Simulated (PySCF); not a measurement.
Input

```
{"job": {"kind": "nmr", "xc": "PBE0", "basis": {"default": "pcSseg-1", "Al": "pcSseg-2"}}, "charge": 0, "multiplicity": 1}
Al     0.595981    -1.501839     0.534338
C      0.829089    -1.672042     2.468991
C      0.993611    -2.931615    -0.738692
O      0.004291    -0.022081    -0.072859
Al    -0.595714     1.493413    -0.574534
C     -2.532866     1.761176    -0.573501
C      0.699906     2.850895    -1.122333
H      1.485488    -0.876940     2.862122
H      1.261254    -2.640807     2.765801
H     -0.135658    -1.563483     2.994048
H      0.067786    -3.303962    -1.210736
H      1.636025    -2.571530    -1.559801
H      1.493731    -3.793990    -0.270108
H     -2.962098     1.539923     0.418588
H     -2.827034     2.787102    -0.845806
H     -3.025412     1.074565    -1.283425
H      0.234677     3.814643    -1.383065
H      1.275947     2.510767    -2.000205
H      1.438238     3.039256    -0.324224
```

Launched as:

```sh
OMP_NUM_THREADS=1 python probes_run.py task.json out
```

Geometry: PBE0-D3(BJ)/def2-SVP.

Method: PBE0/pcSseg-1 Al:pcSseg-2, SCF density, gas phase, non-relativistic (PySCF).

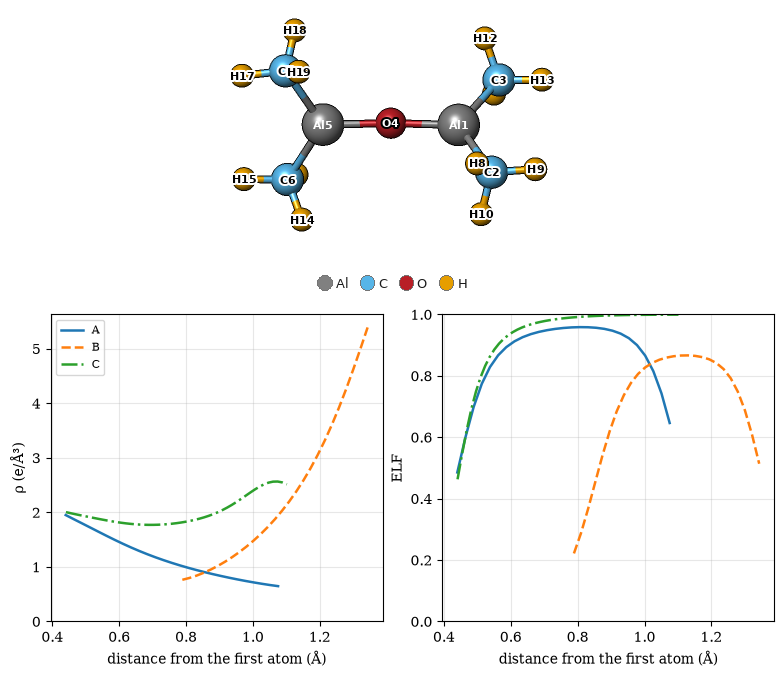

C4H12Al2O. Electron density and ELF along straight lines between neighbouring atoms. The curves leave out the atomic cores. The structure is drawn too.

Q: Which curve belongs to which contact (Al–O, C–Al and C–H)? The first atom named is at distance zero.

A: Curve A: C–Al (1.95 Å): ρ is about 0.74 e/Å³ halfway; the ELF peaks at about 0.95 between the atoms, as expected for a shared but strongly polarised pair. Curve B: Al–O (1.71 Å): ρ is about 0.89 e/Å³ halfway; the ELF peaks at about 0.85 in the valence shell of O, 0.6 Å from its nucleus, and is about 0.45 at the midpoint. Curve C: C–H (1.10 Å): the density is about 1.9 e/Å³ at the midpoint; the ELF climbs to about 1 towards the hydrogen, as it does in any bond to H: a covalent bond by its length.

Run time: the PBE0/pcSseg-1 Al:pcSseg-2 NMR shielding run behind this (19 atoms in its input) needed 52 s of wall time on one thread of Arm Neoverse V1, with a peak memory of 1.2 GiB. The host was shared, so the time is rough.
